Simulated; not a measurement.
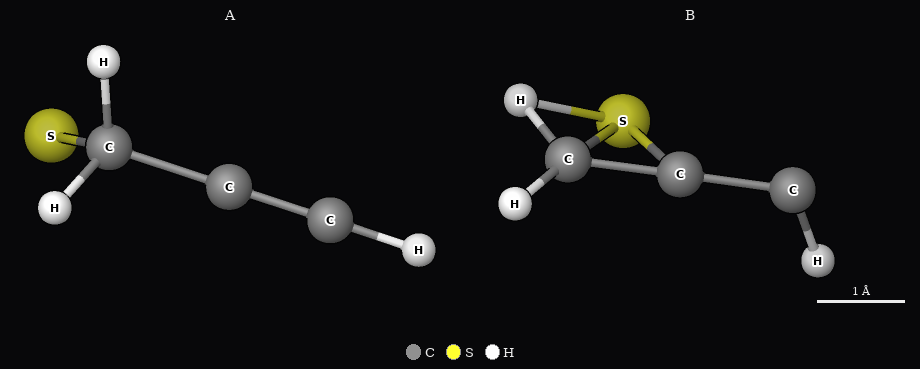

Two geometries of C3H3S (charge −1), drawn at one scale. One is the start of a relaxation, the other its converged end. The picture is a ball-and-stick view, seen from a free direction.

These are results of RKS PBE-D4/def2-SVPD, not measurements. Set-up: force threshold 0.03 eV/Å; at most 250 steps.

> Which of the two is the end point?

Structure A is the relaxed one. The largest move after the best rigid fit is that of the S atom, 1.37 Å. By element the largest moves are S 1.37 Å, H 1.06 Å, C 0.37 Å. Some distances before and after: C–S 2.556 → 3.851 Å, C–S 1.781 → 2.790 Å, H–S 1.544 → 2.470 Å, C–C 1.308 → 1.458 Å. Bonds break: C–S (1.78 → 2.79 Å). Among the angles between lasting bonds that change: C–C–H 114.2° → 174.0°, S–C–H 58.6° → 110.2°, S–C–H 158.8° → 110.2°. Over 13 accepted moves (14 points after the start) the energy falls by 660.3 kJ/mol. The largest force component goes from 10 to 0.029 eV/Å. The line search rejected the trial step at point 12 of the run, counted from 0.

Run time: a run of the calculation behind this (7 atoms in its input) took 30 s on 2 threads of Intel Xeon Platinum 8175M. The command was `dft run in.yaml --threads 2 --pin off --events-out ev --progress --plain --max-ram 4352MiB`. The host was shared, and the program was a development build.
